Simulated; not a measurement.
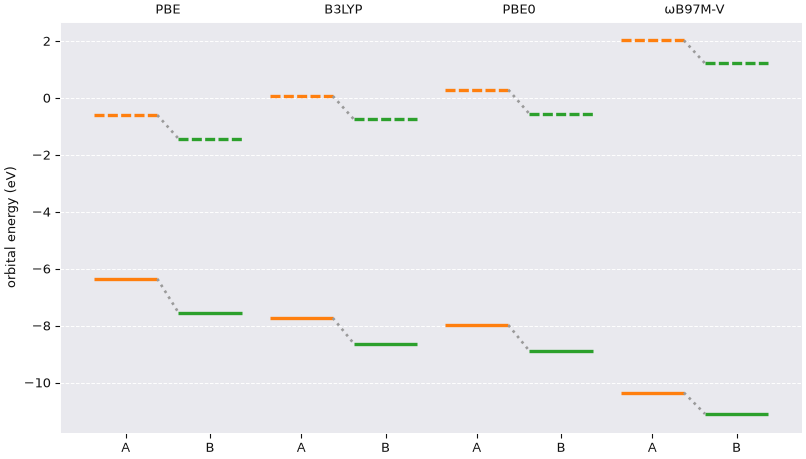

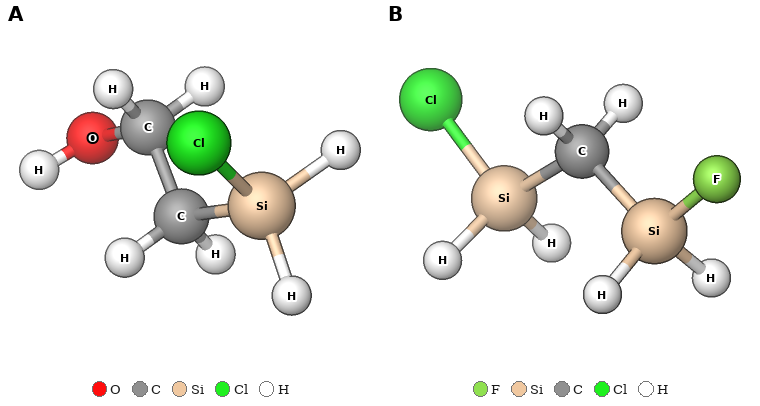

One change: A, C₂H₇ClOSi (SMILES OCC[SiH2]Cl), becomes B, CH₆ClFSi₂ (SMILES F[SiH2]C[SiH2]Cl). CH₃O (bound through C) on C is replaced by SiH₂F (bound through Si). HOMO (solid) and LUMO (dashed) computed in def2-TZVPP at PBE0-D4/def2-TZVP geometries, both minima by their frequencies, gas phase. Empty levels above zero depend strongly on the basis.

Q: What does the change do to HOMO and LUMO?

A: PBE: the HOMO falls by 1.18 eV, the LUMO falls by 0.82 eV, and the separation goes from 5.75 to 6.11 eV. B3LYP: the HOMO falls by 0.90 eV, the LUMO falls by 0.82 eV, and the separation goes from 7.79 to 7.88 eV. PBE0: the HOMO falls by 0.91 eV, the LUMO falls by 0.85 eV, and the separation goes from 8.26 to 8.33 eV. ωB97M-V: the HOMO falls by 0.75 eV, the LUMO falls by 0.81 eV, and the separation goes from 12.37 to 12.32 eV.

Q: Do the functionals agree on the effect?

A: They agree on the direction for both levels; the HOMO shift lies between −1.18 and −0.75 eV and the LUMO shift between −0.85 and −0.81 eV, while the separations themselves differ by up to 6.6 eV between functionals.

Known limits of this run: one conformer of each flexible molecule.
